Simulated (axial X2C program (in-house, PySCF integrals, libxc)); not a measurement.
Run report: BhS⁺, relativistic diatomic calculation

System: BhS⁺, single determinant with Ω = 1.
Method: PBE0, two-component X2C with atomic mean-field Coulomb and Gaunt terms, Bh dyall-cv3z, S dyall-av3z (cores contracted) (axial X2C program (in-house, PySCF integrals, libxc)).

The input:
```
{"zs": [107, 16], "q": 1, "bas": ["dyall-cv3z", "dyall-av3z"], "levels": ["PBE0", "HF", "LDA"], "cc": true, "r0": 2.22, "thr": -1.0, "nmax": 90, "npts": 10, "nst": 2, "ntry": 6}
```

The line is the task of a batch: nuclear charges, charge, bases, the levels to run, a first guess of the distance and further settings. This report covers PBE0 with spin-orbit coupling. The log is that of the reference distance 2.078 Å.

Hardware: 1 thread of Intel Xeon (Sapphire Rapids), 10 GiB of memory available, shared host.

Launched within a batch (the task file carries these settings):
```bash
python <driver script> task.json out
```

Log:
```
two-component X2C + atomic mean field  PBE0
basis functions 283  fitting functions 1258  grid points 5078
iter        total energy     max residual
   1     -42107.263230604     1.19e+01
   2     -42110.164632504     2.49e-02
   3     -42110.154025314     4.32e-02
   4     -42110.176965856     7.05e-03
   5     -42110.176855849     6.30e-03
   6     -42110.178215835     3.93e-04
   7     -42110.178217323     3.54e-04
   8     -42110.178220970     9.47e-05
   9     -42110.178221255     2.84e-05
  10     -42110.178221432     2.22e-05
  11     -42110.178221533     1.83e-05
  12     -42110.178221630     1.28e-05
  13     -42110.178221694     8.26e-06
  14     -42110.178221739     3.45e-06
  15     -42110.178221750     9.87e-07
  16     -42110.178221751     3.66e-07
converged
one-electron -57556.76205689  Coulomb 15744.47747186  exact exchange -166.84560464  xc functional -514.20907942  nuclear repulsion 435.97275510  atomic mean-field constant -52.81170775
```

The points of the curve:

| R (Å) | E (hartree) | dipole (D; origin at the first atom, positive when the second is positive) | highest filled (eV) | lowest empty (eV) |
| --- | --- | --- | --- | --- |
| 1.953 | −42110.168500 | 1.08 | −12.83 | −10.06 |
| 2.016 | −42110.176809 | 0.98 | −12.89 | −10.20 |
| 2.078 | −42110.178222 | 0.82 | −12.86 | −10.31 |
| 2.151 | −42110.174199 | 0.45 | −12.72 | −10.31 |
| 2.224 | −42110.166860 | 0.32 | −12.67 | −10.25 |

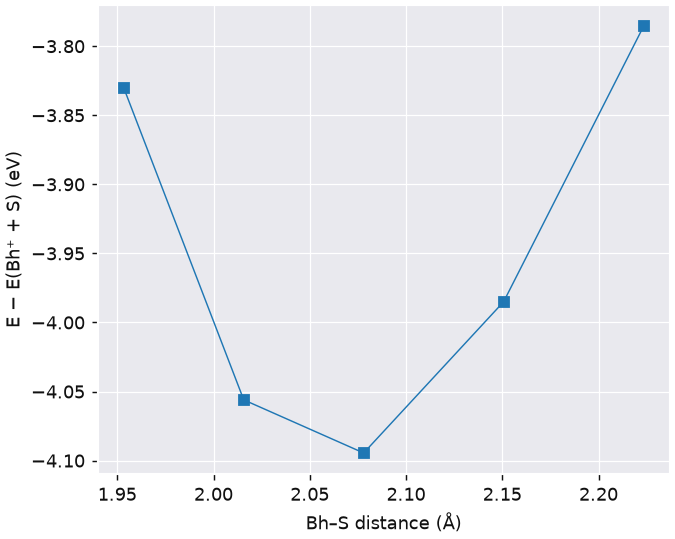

*Energy at 5 bond lengths, for one set of occupations held fixed; the line joins the points.*

A polynomial of degree 3 through 5 points gives rₑ = 2.062 Å, ωₑ = 579.3 cm⁻¹ and Bₑ = 0.1387 cm⁻¹. The minimum lies 4.10 eV below Bh⁺ + S, each computed as one determinant at the same level.

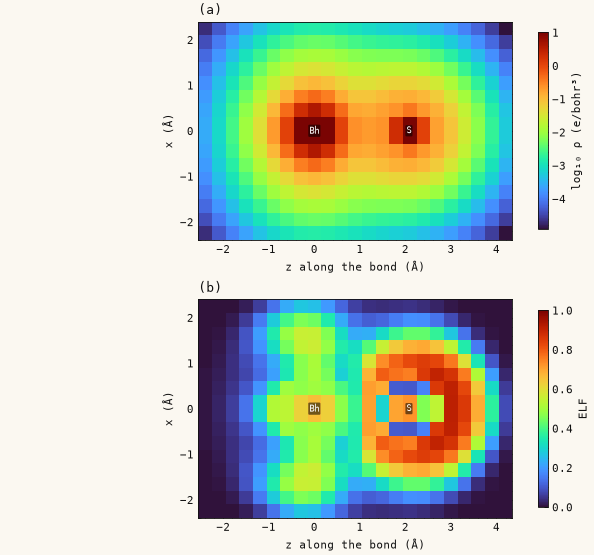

*(a) electron density on a logarithmic scale; (b) electron localisation function, in a plane that holds the axis, at 2.08 Å, on points 0.3 Å apart (one half computed, the other mirrored); the structure near the nuclei is finer than these points.*

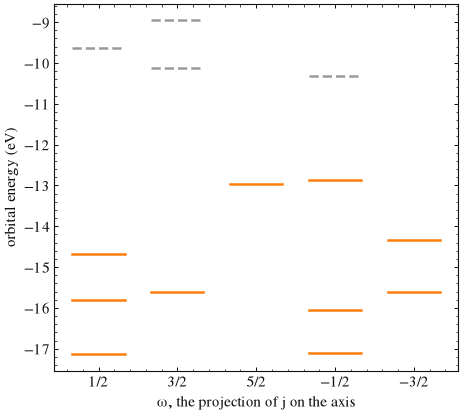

*Orbital energies near the frontier at 2.08 Å, filled (solid) and empty (dashed).*

The highest filled spinor (−1/2; 36 % Bh d, 32 % Bh s) lies at −12.86 eV, the lowest empty one (−1/2; 32 % Bh d, 23 % Bh p) at −10.31 eV.

Key numbers:

| quantity | value |
| --- | --- |
| outcome | converged |
| bond length rₑ | 2.062 Å |
| ωₑ | 579.3 cm⁻¹ |
| energy at the minimum | −42110.17836 hartree |
| depth below the fragments | 4.10 eV |
| wall time | 15 s |

Notes:

Limits: 5 of the 10 points asked for were kept.
